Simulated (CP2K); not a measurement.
**HSe (SMILES [SeH]): levels of theory compared**

Aim: a comparison of 3 runs (PM3, GFN2-xTB, GFN1-xTB) of HSe. 

The calculation is run with CP2K 2026.2.

5 further runs of the same task are left out: 4 that didn't finish, 1 set aside as unsound or not needed.

### 1 The molecule

The species is HSe (2 atoms), meant as a doublet with charge 0. As SMILES, `[SeH]`. The Se1–H2 distance was set to 1.692 Å, away from the relaxed value.

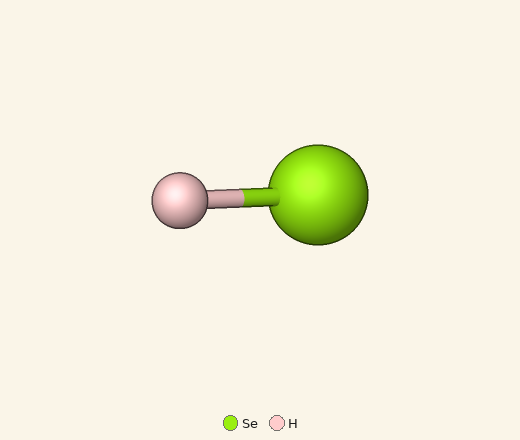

Viewed from a chosen angle; selenium green, hydrogen pink.

### 2 A single-point energy at PM3 (run 1)

File job.inp:

```
&GLOBAL
   PROJECT_NAME job
   RUN_TYPE ENERGY
   PRINT_LEVEL MEDIUM
&END GLOBAL
&FORCE_EVAL
   METHOD Quickstep
   &DFT
      MULTIPLICITY 2
      SPIN_POLARIZED T
      &QS
         METHOD PM3
         EPS_DEFAULT 1.0E-10
         &SE
            &COULOMB
               CUTOFF [angstrom] 50
               RC_RANGE [angstrom] 0
            &END COULOMB
            &EXCHANGE
               CUTOFF [angstrom] 50
               RC_RANGE [angstrom] 0
            &END EXCHANGE
         &END SE
      &END QS
      &POISSON
         PERIODIC NONE
         POISSON_SOLVER ANALYTIC
      &END POISSON
      &SCF
         SCF_GUESS ATOMIC
         EPS_SCF 1.0E-07
         MAX_SCF 40
         &OT
            MINIMIZER CG
            PRECONDITIONER FULL_SINGLE_INVERSE
         &END OT
         &OUTER_SCF
            EPS_SCF 1.0E-07
            MAX_SCF 10
         &END OUTER_SCF
      &END SCF
      &PRINT
         &MOMENTS
            PERIODIC F
            REFERENCE COM
            MAX_MOMENT 1
         &END MOMENTS
         &MO_CUBES
            NLUMO 3
            NHOMO -1
            WRITE_CUBE F
         &END MO_CUBES
         &HIRSHFELD OFF
         &END HIRSHFELD
      &END PRINT
   &END DFT
   &SUBSYS
      &CELL
         ABC 17.4 16.5 16.7
         PERIODIC NONE
      &END CELL
      &COORD
         Se    -0.812122     0.293414    -0.410676
         H      0.624700    -0.225700     0.315900
      &END COORD
      &TOPOLOGY
         &CENTER_COORDINATES
         &END CENTER_COORDINATES
      &END TOPOLOGY
   &END SUBSYS
&END FORCE_EVAL
```

On the command line:

```
$ OMP_NUM_THREADS=1 cp2k.psmp -i job.inp > job.out 2>&1
```

What it wrote:

```text
CP2K| version string:                                       CP2K version 2026.2
[...]
 GLOBAL| Method name                                                        CP2K
[...]
 GLOBAL| Run type                                                         ENERGY
[...]
                             - Atoms:                                          2
[...]
                             - Spherical basis functions:                      5
[...]
 Number of electrons:                                                          4
[...]
     1 OT CG       0.80E-01    0.0     0.20323907        -7.3726582896 -7.37E+00
[...]
    30 OT CG       0.38E+00    0.0     0.00000008        -7.6563060742 -3.68E-13
  *** SCF run converged in    30 steps ***
  Core-core repulsion energy [eV]:                             39.58432829367862
  Core Hamiltonian energy [eV]:                              -330.14438923674851
  Two-electron integral energy [eV]:                          164.44275486743766
  Electronic energy [eV]:                                    -247.92301180302971
  Total energy [eV]:                                         -208.33868350935109
  Atomic reference energy [eV]:                               210.46215955371144
  Heat of formation [kcal/mol]:                                48.96852477063086
[...]
 SE_DIPOLE| Moment [Debye]         -0.95028729       0.34333204      -0.48054412
 SE_DIPOLE| Derivative [a.u.]       0.00000000       0.00000000       0.00000000
 *** WARNING in qs_scf_post_se.F:140 :: Printing of MO cube files not ***
 *** implemented for Semi-Empirical method.                           ***
 ENERGY| Total FORCE_EVAL ( QS ) energy [hartree]             -7.656306074237165
[...]
```

Run time: 0.76 s. Hardware: 1 thread of Arm Neoverse V1, shared host.

### 3 A single-point energy at GFN2-xTB (run 2)

File molecule.xyz:

```xyz
2

Se    -0.812122     0.293414    -0.410676
H      0.624700    -0.225700     0.315900
```

File mol.inp:

```
&GLOBAL
  PROJECT mol
  RUN_TYPE ENERGY
  PRINT_LEVEL MEDIUM
&END

&FORCE_EVAL
  METHOD QS
  &DFT
    CHARGE 0
    MULTIPLICITY 2
    UNRESTRICTED_KOHN_SHAM T
    &QS
      METHOD XTB
      EPS_DEFAULT 1.0E-10
      &XTB
        GFN_TYPE TBLITE
        &TBLITE
          METHOD GFN2
        &END
        CHECK_ATOMIC_CHARGES F
      &END
    &END
    &POISSON
      PERIODIC NONE
      POISSON_SOLVER ANALYTIC
    &END
    &SCF
      SCF_GUESS ATOMIC
      EPS_SCF 1.0E-07
      MAX_SCF 150
      ADDED_MOS 4
      &DIAGONALIZATION
        ALGORITHM STANDARD
      &END
      &MIXING
        METHOD DIRECT_P_MIXING
        ALPHA 0.4
      &END
      &SMEAR ON
        METHOD FERMI_DIRAC
        ELECTRONIC_TEMPERATURE [K] 300
        FIXED_MAGNETIC_MOMENT 1.0
      &END
    &END
    &PRINT
      &MOMENTS
        PERIODIC F
        REFERENCE COM
        MAX_MOMENT 1
      &END
      &MO ON
        ENERGIES T
        OCCUPATION_NUMBERS T
        NDIGITS 6
        &EACH
          QS_SCF 0
        &END
        ADD_LAST NUMERIC
      &END
      &HIRSHFELD OFF
      &END
    &END
  &END
  &SUBSYS
    &CELL
      ABC [angstrom] 13.4 12.5 12.7
      PERIODIC NONE
    &END
    &TOPOLOGY
      COORD_FILE_NAME molecule.xyz
      COORD_FILE_FORMAT XYZ
      &CENTER_COORDINATES
      &END
    &END
  &END
&END
```

On the command line:

```
$ OMP_NUM_THREADS=1 cp2k.psmp mol.inp > mol.out
```

What it wrote:

```text
CP2K| version string:                                       CP2K version 2026.2
[...]
 GLOBAL| Method name                                                        CP2K
[...]
 GLOBAL| Run type                                                         ENERGY
[...]
                             - Atoms:                                          2
[...]
                             - Spherical basis functions:                     10
[...]
 Number of electrons:                                                          4
[...]
  *** SCF run converged in    16 steps ***
[...]
  Fermi energy:                                                -0.33748792177849
[...]
 TB_DIPOLE| Moment [Debye]          0.67820327      -0.24503022       0.34295565
 TB_DIPOLE| Derivative [a.u.]       0.00000000       0.00000000       0.00000000
[...]
 ENERGY| Total FORCE_EVAL ( QS ) energy [hartree]             -3.645476432355634
[...]
```

It took 0.28 s on 1 thread of Arm Neoverse V1, shared host.

### 4 The energy at GFN1-xTB (run 3)

File calc.inp:

```
&GLOBAL
   PROJECT_NAME calc
   RUN_TYPE ENERGY
   PRINT_LEVEL MEDIUM
&END

&FORCE_EVAL
   METHOD Quickstep
   &DFT
      MULTIPLICITY 2
      LSD T
      &QS
         METHOD XTB
         EPS_DEFAULT 1.0E-10
         &XTB
            GFN_TYPE 1
            CHECK_ATOMIC_CHARGES F
         &END
      &END
      &POISSON
         PERIODIC NONE
         POISSON_SOLVER ANALYTIC
      &END
      &SCF
         SCF_GUESS ATOMIC
         EPS_SCF 1.0E-07
         MAX_SCF 40
         &OT
            MINIMIZER DIIS
            PRECONDITIONER FULL_ALL
         &END
         &OUTER_SCF
            EPS_SCF 1.0E-07
            MAX_SCF 8
         &END
      &END
      &PRINT
         &MOMENTS
            PERIODIC F
            REFERENCE COM
            MAX_MOMENT 1
         &END
         &MO_CUBES
            NLUMO 1
            NHOMO -1
            WRITE_CUBE F
         &END
         &HIRSHFELD OFF
         &END
      &END
   &END
   &SUBSYS
      &CELL
         ABC 13.4 12.5 12.7
         PERIODIC NONE
      &END
      &COORD
         Se     5.981589     6.509557     5.986712
         H      7.418411     5.990443     6.713288
      &END
   &END
&END
```

On the command line:

```
$ OMP_NUM_THREADS=1 cp2k.psmp -i calc.inp -o calc.out
```

What it wrote:

```text
CP2K| version string:                                       CP2K version 2026.2
[...]
 GLOBAL| Method name                                                        CP2K
[...]
 GLOBAL| Run type                                                         ENERGY
[...]
                             - Atoms:                                          2
[...]
                             - Spherical basis functions:                     11
[...]
 Number of electrons:                                                          4
[...]
     1 OT DIIS     0.15E+00    0.0     0.00059675        -3.8040089048 -3.80E+00
[...]
     5 OT DIIS     0.15E+00    0.0     0.00000001        -3.8040115847 -2.24E-13
  *** SCF run converged in     5 steps ***
[...]
 TB_DIPOLE| Moment [Debye]          0.01215622      -0.00439196       0.00614719
 TB_DIPOLE| Derivative [a.u.]       0.00000000       0.00000000       0.00000000
[...]
 ENERGY| Total FORCE_EVAL ( QS ) energy [hartree]             -3.804011584749706
[...]
```

Run time: 0.38 s. Hardware: 1 thread of Arm Neoverse V1, shared host.

### 5 Overview of the runs

```
run     level  iteration cap  solver  energy (Eh)  dipole moment (D)  wall time
  1       PM3             40      OT    -7.656306               1.12     0.76 s
  2  GFN2-xTB            150    DIAG    -3.645476               0.80     0.28 s
  3  GFN1-xTB             40      OT    -3.804012               0.01     0.38 s
```

### 6 Results

| quantity | value |
| --- | --- |
| run 3: total energy | -3.80401 Eh |
| run 3: dipole moment (from atomic charges alone) | 0.01 D |
| run 3: HOMO energy (highest over α and β) | -10.41 eV |
| run 3: dispersion energy | -0.38 kJ/mol |

What this shows: The dipole moment (its size) runs from 0.01 D (GFN1-xTB) to 1.12 D (PM3). Some of these are taken from atomic charges alone. Force-field and semi-empirical energies have zeros of their own, so their totals don't compare. All runs together took 1.4 s, the longest 0.76 s.
